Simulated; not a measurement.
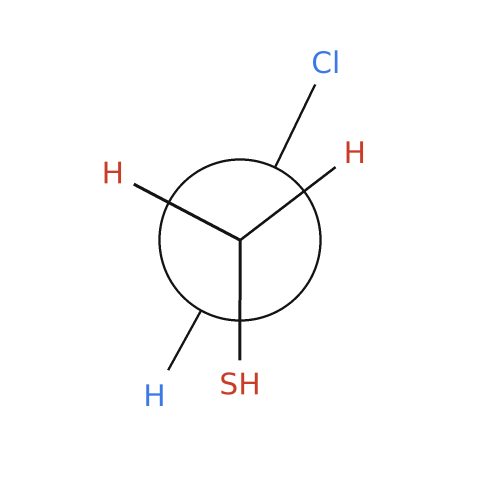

A Newman projection along the C–B bond, carbon in front; angles are drawn as computed, but eclipsed bonds slightly apart. The geometry was computed by an optimisation with PBE-D4/def2-SVP. No frequency run is at hand to confirm it as a minimum.

Question: Which molecule is it?

Answer: CH4BClS, SCBCl

Question: What is the torsion angle from the front SH to the back Cl? The sign is positive where the front bond must turn clockwise to cover the back bond.

Answer: −154°, antiperiplanar (anti).

The calculation behind this (8 atoms in its input) needed 26 s of wall time on 2 threads of Intel Xeon Platinum 8259CL. The host was shared with other jobs. The program was a development build.
